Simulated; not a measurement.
# AlSi2B4: what a guessed cell relaxes into, part 3 of 4

Aim: relax a trial structure of AlSi2B4 and see where it ends.

DFT PBE, scalar-relativistic, plane waves, PAW. The steps go on from the part before.

**4. Final relaxation**

The end of the coarse run is made exact in the group found at a tolerance of 0.06 Å and reduced to its primitive cell.

File input.yaml:

```yaml
crystal:
  lattice:
    - [3.3331841904, 0.0, 0.0]
    - [-1.6665920952, 2.8866221844, 0.0]
    - [0.0, 0.0, 12.6959267349]
  atoms:
    - { symbol: Al, position: [0.0, 0.0, 0.5] }
    - { symbol: Si, position: [0.0, 0.0, 0.6939698813] }
    - { symbol: Si, position: [0.0, 0.0, 0.3060301187] }
    - { symbol: B, position: [0.0, 0.0, 0.0] }
    - { symbol: B, position: [0.5, 0.0, 0.0] }
    - { symbol: B, position: [0.0, 0.5, 0.0] }
    - { symbol: B, position: [0.5, 0.5, 0.0] }
basis:
  ecutwfc: 420
kpoints:
  mp_grid: { grid: [15, 15, 4] }
hamiltonian:
  xc: pbe
scf:
  occupations: { method: gaussian, width: 0.1 }
output:
  forces: true
  stress: true
  eigenvalues: true
  write_density: true
  write_potential: true
  elf: true
  volumetric_format: npy
relax:
  adjacent_minimum: "off"
  f_tol: 0.01
  max_steps: 80
  cell: { stress_tol: 0.05 }
```

The run is started by

```sh
$ dft run input.yaml --threads 1 --pin off --max-ram 2048MiB --backend cpu --events-out ev --progress --plain --runs-dir out
```

What it wrote:

```text
Warning: RAYON_NUM_THREADS=1 ignored (pool sized by the plan → 1); use --threads N
Engine: dft, aarch64-unknown-linux-gnu
Pseudopotentials: kind: paw
Pseudopotential: Al, paw, valence charge 3, recommended cutoff 420 eV (normal), Al.paw
Pseudopotential: Si, paw, valence charge 4, recommended cutoff 420 eV (normal), Si.paw
Pseudopotential: B, paw, valence charge 3, recommended cutoff 420 eV (normal), B.paw
Functional definition: PBE
  parameter kappa = 0.804
  parameter beta = 0.06672455060314922
  exchange = pbe_x(kappa = kappa, mu = beta*pi^2/3)
  correlation = pbe_c(beta = beta)
Crystal: 7 atoms, lattice volume = 122.156 Å³
Basis set: ecut = 420 eV, 2419 PW (Γ), exchange–correlation on 48×48×180 points (8 copies of the dense FFT grid, shifted against one another)
Bands: 19, of which v1, the nominal top of the filled ones, is band 12 counted from 1 (11 counted from 0)
Symmetry: 24 space group operations
Space group: P6/mmm (ITA 191), of the structure as read, at distance tolerance 5.0e-5 Å
k-points: 81 of 900
Non-local potential: Al, projectors of the file, l = 0: 2, l = 1: 2, l = 2: 1
Non-local potential: Si, projectors of the file, l = 0: 2, l = 1: 2, l = 2: 2
Non-local potential: B, projectors of the file, l = 0: 2, l = 1: 2, l = 2: 1
PAW form: soft (Blöchl's): semilocal exchange-correlation on the pseudo side does not see the compensation charge
PAW one-centre angular grid: Al, 110 points (default); XC on 64 Gauss nodes
PAW one-centre angular grid: Si, 110 points (default); XC on 64 Gauss nodes
PAW one-centre angular grid: B, 110 points (default); XC on 64 Gauss nodes
Initial density: superposition of atomic densities (neutral atoms: chi_scale 0, normalization atom), corrected by the library's trained network
Initial wavefunctions: pseudopotential atomic-orbital guess
Functional: x = pbe(κ = 0.804, μ = 0.2195149727645171), c = pbe(β = 0.06672455060314922)
SCF iter   1: F=—  HF=-2426.697387 eV  |F-HF|=—  |Δ(HF+E_count)|=         —  Δρ=1.69e-2  dr2=5.82e0  ethr=1.77e-3  ⟨swp⟩=8.1  Hψ=10218  notcnv=0
preconditioner: auto → none  [metal: Δε(μ)=0.012 eV  Ē_g=8.648 eV  σ=0.100 eV  W_gap=0.07  n_scr=8 (ndim 8)  ℏωp=16.0 eV  f_vac=0.000  D(μ)=2.35/eV (n_scr^D=6)  sad-step TF]
SCF iter   2: F=—  HF=-2426.651973 eV  |F-HF|=—  |Δ(HF+E_count)|=   4.54e-2  Δρ=1.54e-2  dr2=5.25e0  ethr=1.77e-3  ⟨swp⟩=1.1  Hψ=2192  notcnv=0
SCF iter   3: F=—  HF=-2426.371527 eV  |F-HF|=—  |Δ(HF+E_count)|=   2.80e-1  Δρ=8.01e-3  dr2=8.58e-1  ethr=1.77e-3  ⟨swp⟩=2.1  Hψ=1884  notcnv=0  defer=3
SCF iter   4: F=—  HF=-2426.336441 eV  |F-HF|=—  |Δ(HF+E_count)|=   3.51e-2  Δρ=3.63e-3  dr2=2.04e-1  ethr=1.77e-3  ⟨swp⟩=1.9  Hψ=2378  notcnv=0  defer=97
SCF iter   5: F=—  HF=-2426.318537 eV  |F-HF|=—  |Δ(HF+E_count)|=   1.79e-2  Δρ=1.55e-3  dr2=4.93e-3  ethr=8.88e-4  ⟨swp⟩=2.0  Hψ=1962  notcnv=0  defer=128
SCF iter   6: F=—  HF=-2426.320059 eV  |F-HF|=—  |Δ(HF+E_count)|=   1.52e-3  Δρ=3.09e-4  dr2=2.59e-4  ethr=2.14e-5  ⟨swp⟩=2.7  Hψ=2258  notcnv=0  defer=128
SCF iter   7: F=—  HF=-2426.320164 eV  |F-HF|=—  |Δ(HF+E_count)|=   1.05e-4  Δρ=7.95e-5  dr2=1.14e-5  ethr=1.12e-6  ⟨swp⟩=1.8  Hψ=1826  notcnv=0  defer=128
SCF iter   8: F=—  HF=-2426.320172 eV  |F-HF|=—  |Δ(HF+E_count)|=   7.92e-6  Δρ=1.76e-5  dr2=2.66e-7  ethr=4.95e-8  ⟨swp⟩=2.5  Hψ=2502  notcnv=0  defer=153
SCF iter   9: F=-2426.320172 eV  HF=-2426.320172 eV  |F-HF|=2.10e-8  |Δ(HF+E_count)|=   2.78e-7  Δρ=2.23e-6  dr2=2.69e-8  ethr=4.35e-10  ⟨swp⟩=15.5  Hψ=12213  notcnv=0
SCF 1 converged in 9 iterations: F = -2426.320172 eV  dr2 = 2.69e-8
relax step   1: F+E_penalty+E_count = -2426.32017244 eV  Δ(F+E_penalty+E_count) = +0.000e0 eV  max|allowed force component| = 1.451e-1 eV/Å  Δτ_max = 0.0000 Å  P = -0.590 GPa  Ω = 122.156 Å³  (9 SCF iters, dr2 threshold 1.00e-7 eV, accepted)
Crystal: 7 atoms, lattice volume = 119.768 Å³
Basis set: ecut = 420 eV, 2357 PW (Γ), exchange–correlation on 48×48×180 points (8 copies of the dense FFT grid, shifted against one another)
Initial density: handed on by an earlier stage of this run
Initial wavefunctions: those handed on with the density
iter 1 solved again at ethr=1.63e-4 eV; its pass at ethr=3.10e-3 eV (dr2=3.74e-2 eV) is discarded
SCF iter   1: F=—  HF=-2426.338329 eV  |F-HF|=—  |Δ(HF+E_count)|=         —  Δρ=2.04e-3  dr2=3.77e-2  ethr=1.63e-4  ⟨swp⟩=1.0  Hψ=10326  notcnv=0
preconditioner: auto → none  [metal: Δε(μ)=0.008 eV  Ē_g=8.556 eV  σ=0.100 eV  W_gap=0.05  n_scr=8 (ndim 8)  ℏωp=15.9 eV  f_vac=0.000  D(μ)=2.94/eV (n_scr^D=8)]
SCF iter   2: F=—  HF=-2426.334481 eV  |F-HF|=—  |Δ(HF+E_count)|=   3.85e-3  Δρ=8.01e-4  dr2=3.65e-3  ethr=1.63e-4  ⟨swp⟩=1.0  Hψ=1539  notcnv=0
SCF iter   3: F=—  HF=-2426.334033 eV  |F-HF|=—  |Δ(HF+E_count)|=   4.48e-4  Δρ=2.52e-4  dr2=2.44e-4  ethr=1.59e-5  ⟨swp⟩=1.6  Hψ=1657  notcnv=0
SCF iter   4: F=—  HF=-2426.334070 eV  |F-HF|=—  |Δ(HF+E_count)|=   3.71e-5  Δρ=1.36e-4  dr2=3.54e-4  ethr=1.06e-6  ⟨swp⟩=2.7  Hψ=2513  notcnv=0
SCF iter   5: F=—  HF=-2426.334036 eV  |F-HF|=—  |Δ(HF+E_count)|=   3.39e-5  Δρ=2.59e-5  dr2=4.75e-6  ethr=1.06e-6  ⟨swp⟩=1.9  Hψ=1699  notcnv=0
SCF iter   6: F=-2426.334036 eV  HF=-2426.334036 eV  |F-HF|=6.93e-8  |Δ(HF+E_count)|=   1.35e-7  Δρ=8.85e-6  dr2=4.42e-8  ethr=3.04e-9  ⟨swp⟩=13.0  Hψ=12170  notcnv=0
SCF 2 converged in 6 iterations: F = -2426.334036 eV  dr2 = 4.42e-8
relax step   2: F+E_penalty+E_count = -2426.33403637 eV  Δ(F+E_penalty+E_count) = -1.386e-2 eV  max|allowed force component| = 6.204e-3 eV/Å  Δτ_max = 0.0262 Å  P = -0.204 GPa  Ω = 119.768 Å³  energy of the carried Pulay correction = +1.768e-3 eV  (6 SCF iters, dr2 threshold 7.00e-7 eV, accepted)
Crystal: 7 atoms, lattice volume = 113.710 Å³
Basis set: ecut = 420 eV, 2271 PW (Γ), exchange–correlation on 48×48×180 points (8 copies of the dense FFT grid, shifted against one another)
iter 1 solved again at ethr=1.41e-3 eV; its pass at ethr=3.10e-3 eV (dr2=3.24e-1 eV) is discarded
SCF iter   1: F=—  HF=-2426.380108 eV  |F-HF|=—  |Δ(HF+E_count)|=         —  Δρ=6.10e-3  dr2=3.38e-1  ethr=1.41e-3  ⟨swp⟩=1.0  Hψ=11245  notcnv=0
preconditioner: auto → none  [metal: Δε(μ)=0.002 eV  Ē_g=8.673 eV  σ=0.100 eV  W_gap=0.01  n_scr=6 (ndim 8)  ℏωp=16.3 eV  f_vac=0.000  D(μ)=3.15/eV (n_scr^D=14)]
SCF iter   2: F=—  HF=-2426.353946 eV  |F-HF|=—  |Δ(HF+E_count)|=   2.62e-2  Δρ=2.42e-3  dr2=3.91e-2  ethr=1.41e-3  ⟨swp⟩=1.0  Hψ=1540  notcnv=0
SCF iter   3: F=—  HF=-2426.349983 eV  |F-HF|=—  |Δ(HF+E_count)|=   3.96e-3  Δρ=8.28e-4  dr2=5.01e-3  ethr=1.70e-4  ⟨swp⟩=1.3  Hψ=2002  notcnv=0
SCF iter   4: F=—  HF=-2426.349323 eV  |F-HF|=—  |Δ(HF+E_count)|=   6.60e-4  Δρ=1.62e-4  dr2=7.65e-5  ethr=2.18e-5  ⟨swp⟩=1.8  Hψ=2001  notcnv=0  defer=1
SCF iter   5: F=—  HF=-2426.349382 eV  |F-HF|=—  |Δ(HF+E_count)|=   5.91e-5  Δρ=9.15e-5  dr2=1.03e-4  ethr=3.32e-7  ⟨swp⟩=2.2  Hψ=2172  notcnv=0  defer=1
SCF iter   6: F=—  HF=-2426.349374 eV  |F-HF|=—  |Δ(HF+E_count)|=   8.51e-6  Δρ=3.41e-5  dr2=1.32e-5  ethr=3.32e-7  ⟨swp⟩=2.0  Hψ=1584  notcnv=0  defer=1
SCF iter   7: F=-2426.349372 eV  HF=-2426.349373 eV  |F-HF|=3.64e-7  |Δ(HF+E_count)|=   1.09e-6  Δρ=8.74e-6  dr2=4.58e-7  ethr=3.04e-9  ⟨swp⟩=13.4  Hψ=12589  notcnv=0
SCF 3 converged in 7 iterations: F = -2426.349372 eV  dr2 = 4.58e-7
relax step   3: F+E_penalty+E_count = -2426.34937249 eV  Δ(F+E_penalty+E_count) = -1.534e-2 eV  max|allowed force component| = 1.573e-1 eV/Å  Δτ_max = 0.1053 Å  P = +0.364 GPa  Ω = 113.710 Å³  energy of the carried Pulay correction = +6.416e-3 eV  (7 SCF iters, dr2 threshold 7.00e-7 eV, accepted)
[... 12 lines left out ...]
relax step   4: F+E_penalty+E_count = -2426.35225937 eV  Δ(F+E_penalty+E_count) = -2.887e-3 eV  max|allowed force component| = 6.352e-2 eV/Å  Δτ_max = 0.0126 Å  P = +0.123 GPa  Ω = 113.819 Å³  energy of the carried Pulay correction = +6.330e-3 eV  (6 SCF iters, dr2 threshold 7.00e-7 eV, accepted)
[... 11 lines left out ...]
relax step   5: F+E_penalty+E_count = -2426.35303615 eV  Δ(F+E_penalty+E_count) = -7.768e-4 eV  max|allowed force component| = 2.642e-2 eV/Å  Δτ_max = 0.0103 Å  P = +0.035 GPa  Ω = 113.637 Å³  energy of the carried Pulay correction = +6.473e-3 eV  (6 SCF iters, dr2 threshold 2.52e-7 eV, accepted)
[... 11 lines left out ...]
relax step   6: F+E_penalty+E_count = -2426.35393755 eV  Δ(F+E_penalty+E_count) = -9.014e-4 eV  max|allowed force component| = 5.022e-3 eV/Å  Δτ_max = 0.0228 Å  P = +0.025 GPa  Ω = 112.796 Å³  energy of the carried Pulay correction = +7.139e-3 eV  (6 SCF iters, dr2 threshold 4.36e-8 eV, accepted)
[... 11 lines left out ...]
relax step   7: F+E_penalty+E_count = -2426.35373571 eV  Δ(F+E_penalty+E_count) = +2.018e-4 eV  max|allowed force component| = 2.556e-3 eV/Å  Δτ_max = 0.0058 Å  P = -0.011 GPa  Ω = 113.104 Å³  energy of the carried Pulay correction = +6.895e-3 eV  (7 SCF iters, dr2 threshold 1.73e-8 eV, accepted)
[... 11 lines left out ...]
relax step   8: F+E_penalty+E_count = -2426.35010423 eV  Δ(F+E_penalty+E_count) = +3.631e-3 eV  max|allowed force component| = 2.344e-3 eV/Å  Δτ_max = 0.0000 Å  P = -0.058 GPa  Ω = 113.104 Å³  stress off target by 1.18e-1 GPa  SCF on the basis re-selected at this cell (its energy is not comparable with the rows above)  (6 SCF iters)
[... 12 lines left out ...]
relax step   9: F+E_penalty+E_count = -2426.35068634 eV  Δ(F+E_penalty+E_count) = -5.821e-4 eV  max|allowed force component| = 1.384e-3 eV/Å  Δτ_max = 0.0129 Å  P = -0.014 GPa  Ω = 112.525 Å³  energy of the carried Pulay correction = +4.116e-4 eV  (6 SCF iters, dr2 threshold 3.48e-8 eV, accepted)
iter 1 solved again at ethr=2.89e-7 eV; its pass at ethr=3.10e-3 eV (dr2=6.65e-5 eV) is discarded
SCF iter   1: F=—  HF=-2426.350395 eV  |F-HF|=—  |Δ(HF+E_count)|=         —  Δρ=1.11e-5  dr2=1.96e-8  ethr=2.89e-7  ⟨swp⟩=3.5  Hψ=14345  notcnv=0
eigensolver tolerance schedule: the retry pair's looser diagonalisation over-reported the residual by 3397.79 of it (diagonalisation noise at 0.46 of the residual, at the tolerance the schedule requests for it); recorded, not acted on — ethr = c·dr2/N_el stays at c = 1.0e-1
preconditioner: auto → none  [metal: Δε(μ)=0.010 eV  Ē_g=8.806 eV  σ=0.100 eV  W_gap=0.06  n_scr=6 (ndim 8)  ℏωp=16.6 eV  f_vac=0.000  D(μ)=2.57/eV (n_scr^D=6)]
SCF iter   2: F=—  HF=-2426.350280 eV  |F-HF|=—  |Δ(HF+E_count)|=   1.15e-4  Δρ=5.89e-6  dr2=6.50e-9  ethr=8.50e-11  ⟨swp⟩=3.4  Hψ=3100  notcnv=0
SCF iter   3: F=—  HF=-2426.350280 eV  |F-HF|=—  |Δ(HF+E_count)|=   5.38e-8  Δρ=2.05e-6  dr2=1.57e-9  ethr=2.83e-11  ⟨swp⟩=2.0  Hψ=2460  notcnv=0
SCF iter   4: F=—  HF=-2426.350280 eV  |F-HF|=—  |Δ(HF+E_count)|=   7.41e-9  Δρ=4.99e-7  dr2=1.77e-9  ethr=6.84e-12  ⟨swp⟩=2.0  Hψ=2464  notcnv=0
SCF iter   5: F=—  HF=-2426.350280 eV  |F-HF|=—  |Δ(HF+E_count)|=  1.91e-11  Δρ=1.98e-7  dr2=2.33e-10  ethr=6.84e-12  ⟨swp⟩=1.9  Hψ=1693  notcnv=0
SCF iter   6: F=-2426.350280 eV  HF=-2426.350280 eV  |F-HF|=7.73e-12  |Δ(HF+E_count)|=  8.64e-12  Δρ=5.12e-8  dr2=1.13e-11  ethr=1.00e-12  ⟨swp⟩=6.5  Hψ=8140  notcnv=0
SCF 10 converged in 6 iterations: F = -2426.350280 eV  dr2 = 1.13e-11
relax step  10: F+E_penalty+E_count = -2426.35028002 eV  Δ(F+E_penalty+E_count) = +4.063e-4 eV  max|allowed force component| = 1.348e-3 eV/Å  Δτ_max = 0.0000 Å  P = -0.017 GPa  Ω = 112.525 Å³  stress off target by 2.15e-2 GPa  SCF on the basis re-selected at this cell (its energy is not comparable with the rows above)  (6 SCF iters)
basis re-selected at this cell: Δ(F+E_penalty+E_count) = +4.063e-4 eV, ΔP = -0.003 GPa vs the last step (what re-selecting the basis moved, of the pressure what is left beyond the Pulay correction that the steps carried, after the strain that the cell walked since its last selection, with what the two solves' SCF thresholds leave and, on support functions, any second-order correction that the steps lacked; it is no measure of the basis error at this ecutwfc). This SCF's stress stands 2.15e-2 GPa from its target on what of the cell is left free (relax.cell.stress_tol is 5.00e-2 GPa) and its largest allowed force component is 1.35e-3 eV/Å (relax.f_tol is 1.00e-2 eV/Å): within both
SCF converged after 6 iterations
Free energy (F): -2426.350280 eV
Harris-Foulkes:  -2426.350280 eV  (|F-HF|=7.73e-12)
Internal energy: -2426.337429 eV  (E = F + TS)
E sigma→0 (E₀):  -2426.343854 eV
Entropy (-TS):   -0.012851 eV (-1.836 meV/atom)
Fermi energy:    5.231374 eV
--- Per-component energies (eV) ---
  E_band       = -31.150101
  E_kinetic    = 299.106263
  E_local      = -932.683233  (includes V_loc(G=0)·N_el)
  E_nonlocal   = 106.014632
  E_hartree    = 391.411839
  E_xc         = -274.148401
  E_vxc        = -268.543677  (∫ρ·V_xc dr)
  E_paw        = -1805.799350  (= ΣΔE_a)
  E_vpaw       = -17.867661  (= ΣTr[D̂ρ^β])
  E_aug_tail   = -0.000000  (compensation charges beyond the density's cutoff)
  E_ewald      = -210.239177
  E_smearing   = -0.012851  (= −TS)
  E_closure    = 0.000000  (closes the sum)
  Σ components = -2426.350280   (vs F -2426.350280, Δ=0.00e0)
--- Forces (eV/Å), atoms counted from 1 ---
  atom   1  Al    -0.00000000     0.00000000     0.00000000
  atom   2  Si    -0.00000000     0.00000000    -0.00134836
  atom   3  Si     0.00000000     0.00000000     0.00134836
  atom   4  B     -0.00000000     0.00000000     0.00000000
  atom   5  B     -0.00000000     0.00000000     0.00000000
  atom   6  B     -0.00000000     0.00000000     0.00000000
  atom   7  B      0.00000000     0.00000000     0.00000000
  max |Σ_I F_I| component: 2.17e-19 eV/Å
--- Stress (GPa, compression-positive) ---
       -0.021511       0.000000       0.000000
        0.000000      -0.021511       0.000000
        0.000000       0.000000      -0.007035
  P = ⅓ Tr σ = -0.0167 GPa (-0.167 kbar)
--- Band table (eV; the first three rows and the last of 81) ---
  k-point 0: bands = ["-12.3412", "-4.1995", "-4.0107", "-4.0107", "-3.9807", "-3.8042", "-2.6483", "-0.2979", "3.0388", "5.7622", "7.0015", "7.0323", "7.0323", "9.9602", "9.9602", "10.2556", "10.2556", "10.8934", "11.3069"]
  k-point 1: bands = ["-12.3412", "-4.2633", "-4.0106", "-4.0106", "-3.9807", "-3.6514", "-2.7951", "-0.1607", "2.8059", "6.1085", "6.9976", "7.0323", "7.0323", "9.9559", "9.9559", "10.0307", "10.2615", "10.2615", "11.1696"]
  k-point 2: bands = ["-12.3412", "-4.3081", "-4.0103", "-4.0103", "-3.9804", "-3.4676", "-2.9866", "-0.0187", "2.5875", "6.4867", "6.9863", "7.0323", "7.0323", "9.4435", "9.9518", "9.9518", "10.2673", "10.2673", "11.1642"]
  k-point 80: bands = ["-8.5386", "-8.5096", "-8.5096", "-0.8309", "-0.2410", "1.7510", "1.7510", "2.3035", "2.5385", "2.5385", "3.3258", "3.3258", "3.9143", "3.9143", "4.2583", "5.3312", "6.4927", "6.4927", "10.2178"]
--- Relaxed structure (8 steps of the walk, 8 accepted, 2 SCFs on fresh bases) ---
  F+E_penalty+E_count = -2426.35028002 eV   max|allowed force component| = 1.348e-3 eV/Å   (the final SCF, on the basis selected at the relaxed cell)
  cell:  # Å, volume = 112.5250 Å³
    - [3.33226385908838, -2.070391963221665e-33, 4.848143350660314e-18]
    - [-1.66613192954419, 2.8858251540833058, -2.4240716753301607e-18]
    - [1.8466328070716746e-17, -1.7576383809550278e-32, 11.701452850845017]
  atoms:
    - { symbol: Al, position: [0.0, -5.818069216202961e-35, 0.5] }
    - { symbol: Si, position: [-1.0232938938208067e-18, 6.382004935452697e-34, 0.7084888680500411] }
    - { symbol: Si, position: [1.0232938938208055e-18, -5.961038835167699e-34, 0.2915111319499587] }
    - { symbol: B, position: [1.3681203582469157e-34, 1.985689152287627e-37, -9.273015376718553e-69] }
    - { symbol: B, position: [0.5, 3.633811148686507e-35, -2.407412430484045e-35] }
    - { symbol: B, position: [5.740065369486049e-37, 0.5, 1.2037062152420224e-35] }
    - { symbol: B, position: [0.5, 0.5, -2.407412430484045e-35] }
```

Run time: 1.8 min. Hardware: 1 thread of Arm Neoverse V2, shared host; peak memory 0.48 GiB.

Step by step:

```
step  E - E(step 1) (eV/cell)  largest force component (eV/Å)  pressure (GPa)  volume (Å³)
   1                   0.0000                          0.1451           -0.59       122.16
   2                  -0.0139                          0.0062           -0.20       119.77
   3                  -0.0292                          0.1573            0.36       113.71
   4                  -0.0321                          0.0635            0.12       113.82
   5                  -0.0329                          0.0264            0.04       113.64
   6                  -0.0338                          0.0050            0.02       112.80
   7                  -0.0336                          0.0026           -0.01       113.10
   8                  -0.0299                          0.0023           -0.06       113.10
   9                  -0.0305                          0.0014           -0.01       112.53
  10                  -0.0301                          0.0013           -0.02       112.53
```

Step 1 is the start. Steps 8, 10 each repeat the geometry before them on a plane-wave basis chosen anew, so the energy can jump there without any move.

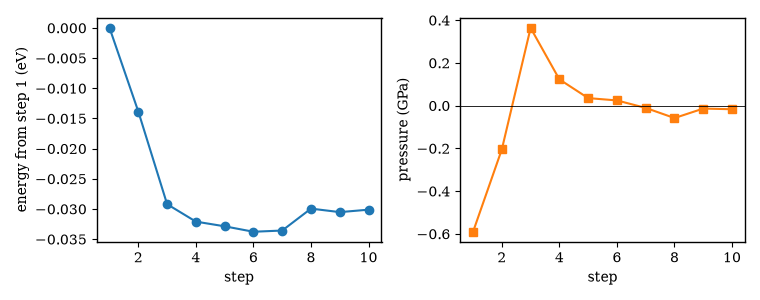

Energy and pressure along the relaxation.

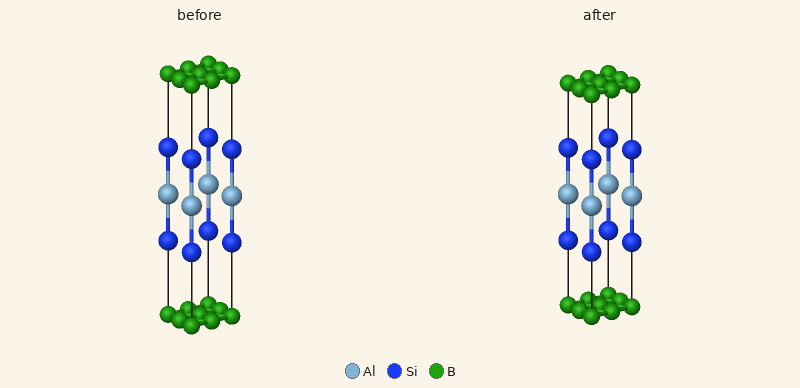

The structure before (left) and after (right) the relaxation, drawn at the same scale.

|  | before | after | change |
| --- | --- | --- | --- |
| a (Å) | 3.333 | 3.332 | 0.0 % |
| b (Å) | 3.333 | 3.332 | 0.0 % |
| c (Å) | 12.696 | 11.701 | -7.8 % |
| volume (Å³/atom) | 17.45 | 16.08 | -7.9 % |
| shortest distance (Å) | 1.667 | 1.666 | 0.0 % |
| space group (0.01 Å) | P6/mmm | P6/mmm | same |

The run keeps the 24 symmetry operations of the start, so it could not have lowered the symmetry.

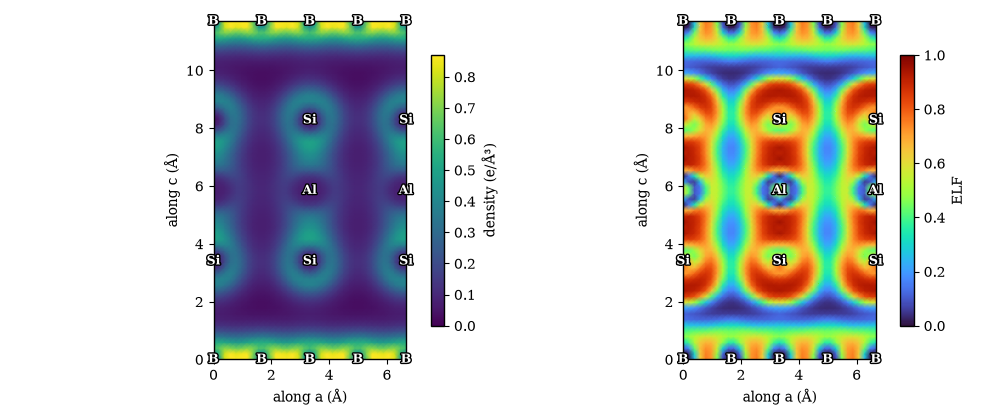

Density (left) and ELF (right) in a lattice plane of the grid's cell (edges 3.33 and 11.70 Å, at 0.000 of the third edge), which holds Al and Si and B. Only atoms in the plane are labelled. Both are smooth fields of the valence electrons: close to the nuclei they are not physical.

Maxima of ELF outside the ion cores: 0.95 on the Al–Si line, 1.1 Å from Al; 0.94 on the Si–Al line, 1.0 Å from Si; 0.94 beside Si, off the lines to its neighbours, 1.0 Å from Si.

(Part 3 of 4 ends here.)
